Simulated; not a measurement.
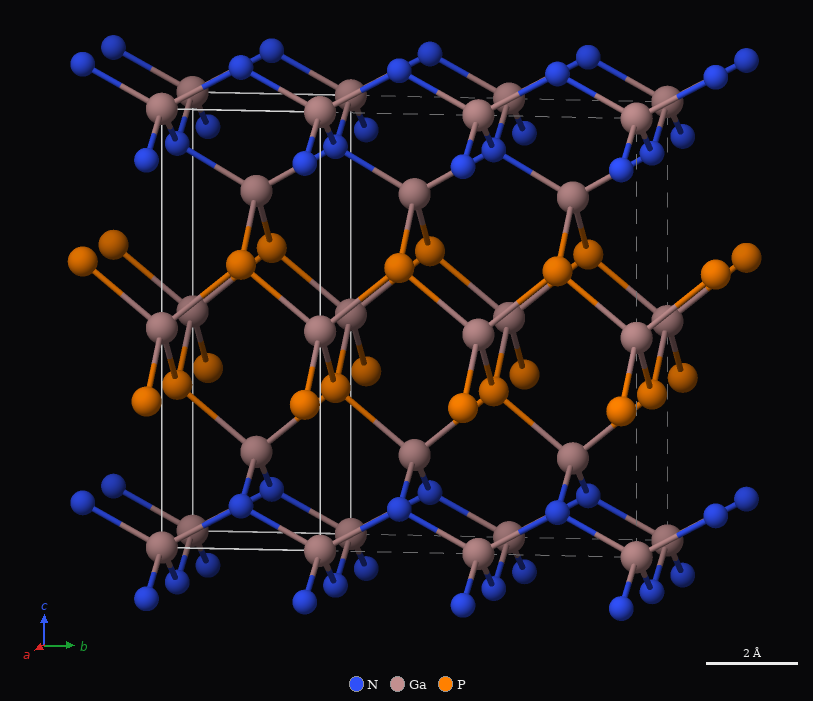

A ball-and-stick rendering, viewed slightly off an axis. One conventional unit cell is drawn solid; the view covers 1×3×1 cells. Some atoms of the next cells are drawn as well.

Ga₂PN, space group P-4m2 (No. 115), a = 3.55 Å, b = 3.55 Å, c = 9.72 Å, α = 90.00°, β = 90.00°, γ = 90.00°.

Results below were computed with difference of finished runs, DFT, HSE06, plane waves, PAW; the settings were a plane-wave cutoff of 420 eV.

How large a gap does the method give, if there is one?

A semiconductor at this level, with a gap of 1.46 eV.

The structure was taken from a structure type filled with these elements by a generator (whether the compound takes this form wasn't checked). Earlier steps of the study may have refined or changed the cell and positions. It was the input of a calculation with the program.
